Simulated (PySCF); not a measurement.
## NMR shielding calculation, with input and output: C6H11N

System: C6H11N.
Method: GIAO KT3/pcSseg-1 NMR shielding, non-relativistic, IEF-PCM acetonitrile (PySCF 2.14.0).

The geometry comes from this level: GFN2-xTB, MD frame at 4975.5 fs, 600 K. Figures and captions count atoms from 1; the log counts them from 0 in places.

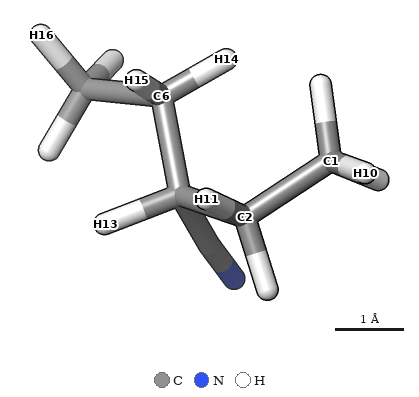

*The input geometry (stick view, seen at a tilt; atoms are numbered from 1 in the order of the input).*

## Input
```
{"job": {"kind": "nmr", "xc": "KT3", "basis": "pcSseg-1", "pop": false, "solvent": "acetonitrile"}, "charge": 0, "multiplicity": 1}
C      1.223612     0.182444    -4.470431
C      0.586297    -0.146338    -3.129624
C     -0.975972     0.277328    -3.184209
C     -1.737061    -0.731083    -3.838697
N     -2.394926    -1.476395    -4.462343
C     -1.322089     1.661515    -3.679760
C     -2.841176     1.968177    -3.434960
H      0.968852    -0.431977    -5.288381
H      1.103020     1.243663    -4.824711
H      2.250011    -0.011378    -4.313866
H      0.992784     0.425093    -2.351806
H      0.723642    -1.243222    -2.984750
H     -1.498092     0.272929    -2.107792
H     -0.771967     1.845780    -4.609671
H     -0.706823     2.157389    -2.977332
H     -2.880215     2.971083    -3.048298
H     -3.378654     2.071057    -4.382189
H     -3.343940     1.275759    -2.796295
```

The first line tells a small driver script what to run in PySCF; the rest is the geometry in Å.

Launched with:
```bash
OMP_NUM_THREADS=1 python <driver script> task.json out
```

## What the program printed
```
coarse grid: 14400 points
cycle   1  E = -294.5114389160  dE =  4.235e-01  |g| = 6.059e-01  |ddm| = 3.679e+00
cycle   2  E = -294.3153469213  dE =  1.961e-01  |g| = 1.087e+00  |ddm| = 1.578e+00
cycle   3  E = -294.5778829932  dE = -2.625e-01  |g| = 3.643e-01  |ddm| = 1.091e+00
cycle   4  E = -294.6093998504  dE = -3.152e-02  |g| = 4.338e-02  |ddm| = 2.827e-01
cycle   5  E = -294.6098178342  dE = -4.180e-04  |g| = 1.183e-02  |ddm| = 5.056e-02
cycle   6  E = -294.6098504811  dE = -3.265e-05  |g| = 3.924e-03  |ddm| = 1.616e-02
cycle   7  E = -294.6098543721  dE = -3.891e-06  |g| = 8.608e-04  |ddm| = 4.266e-03
final grid: 137336 points
cycle   8  E = -294.5984693037  dE = -2.337e-04  |g| = 6.172e-03  |ddm| = 5.843e-02
cycle   9  E = -294.5984588711  dE =  1.043e-05  |g| = 9.045e-03  |ddm| = 1.531e-02
cycle  10  E = -294.5984749392  dE = -1.607e-05  |g| = 3.995e-03  |ddm| = 1.001e-02
cycle  11  E = -294.5984784913  dE = -3.552e-06  |g| = 6.585e-04  |ddm| = 2.980e-03
cycle  12  E = -294.5984785890  dE = -9.772e-08  |g| = 2.219e-04  |ddm| = 7.376e-04
cycle  13  E = -294.5984786011  dE = -1.206e-08  |g| = 3.176e-05  |ddm| = 2.227e-04
cycle  14  E = -294.5984786013  dE = -2.501e-10  |g| = 6.823e-06  |ddm| = 4.076e-05
```

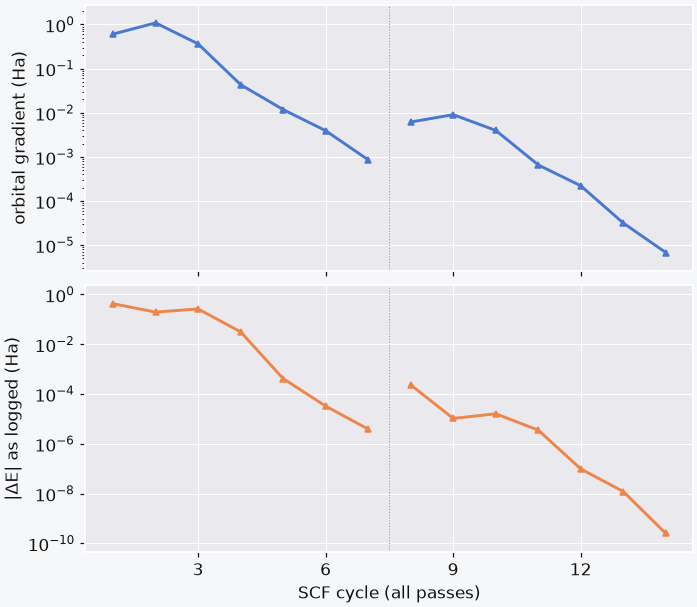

*Convergence of the self-consistent field: orbital gradient and size of the energy change against the SCF cycle. The dotted line marks the change from a coarse to the final integration grid.*

The first 7 cycles use a coarse grid, the final grid takes over at cycle 8, and the field converges after 14 cycles in all.

```
converged SCF energy = -294.5984786013

GIAO shielding tensors (ppm)
atom      isotropic    diamagn.    paramagn.     s11        s22        s33       span
  0 C      176.982     242.673     -65.690    168.056    175.318    187.572     19.516
  1 C      148.955     241.165     -92.210    130.925    146.654    169.285     38.360
  2 C      142.752     250.555    -107.803    125.893    141.369    160.994     35.101
  3 C       56.341     258.605    -202.264    -63.560    -55.747    288.329    351.888
  4 N        4.494     342.764    -338.270   -142.954   -131.437    287.874    430.828
  5 C      163.987     260.187     -96.200    153.803    162.155    176.004     22.201
  6 C      172.756     238.792     -66.035    150.943    172.702    194.624     43.681
  7 H       31.552      26.964       4.588     27.697     29.536     37.423      9.725
  8 H       29.852      27.457       2.396     24.557     30.104     34.896     10.339
  9 H       31.438      28.413       3.025     26.458     28.820     39.037     12.578
 10 H       30.371      35.607      -5.236     25.886     29.350     35.877      9.991
 11 H       28.872      32.298      -3.426     24.736     27.593     34.287      9.551
 12 H       27.018      36.248      -9.229     24.446     25.385     31.222      6.776
 13 H       29.567      30.959      -1.392     23.596     30.256     34.850     11.254
 14 H       31.066      37.695      -6.629     25.637     31.228     36.332     10.695
 15 H       30.385      27.072       3.312     25.212     28.102     37.841     12.629
 16 H       30.164      22.061       8.103     26.137     27.713     36.642     10.506
 17 H       31.130      30.006       1.124     26.709     30.329     36.351      9.642
```

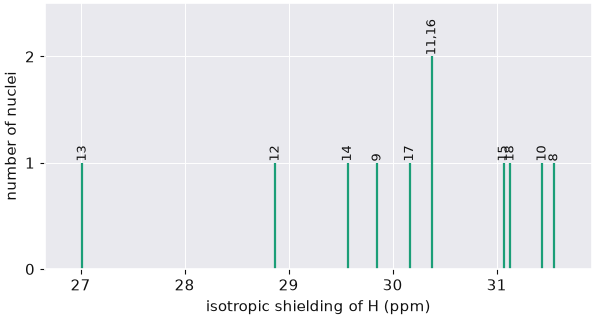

*Isotropic shieldings of the hydrogen nuclei in this fixed geometry, labelled by atom number; shielding grows to the right, so chemical shift grows to the left.*

The least shielded is H13 (27.0 ppm), the most shielded H8 (31.6 ppm).

## Results in brief

| quantity | value |
| --- | --- |
| outcome | converged |
| total energy | −294.598479 hartree |
| HOMO | −7.44 eV |
| LUMO | −0.35 eV |
| dipole moment | 5.48 D |
| isotropic shielding, C | 56.3 to 177.0 ppm |
| isotropic shielding, N | 4.5 ppm |
| isotropic shielding, H | 27.0 to 31.6 ppm |
| hardware | 1 CPU thread, shared host |
| wall time | 30 s |
| peak memory | 0.72 GiB |

Hardware: one thread of Arm Neoverse N1. The machine was shared with other jobs.
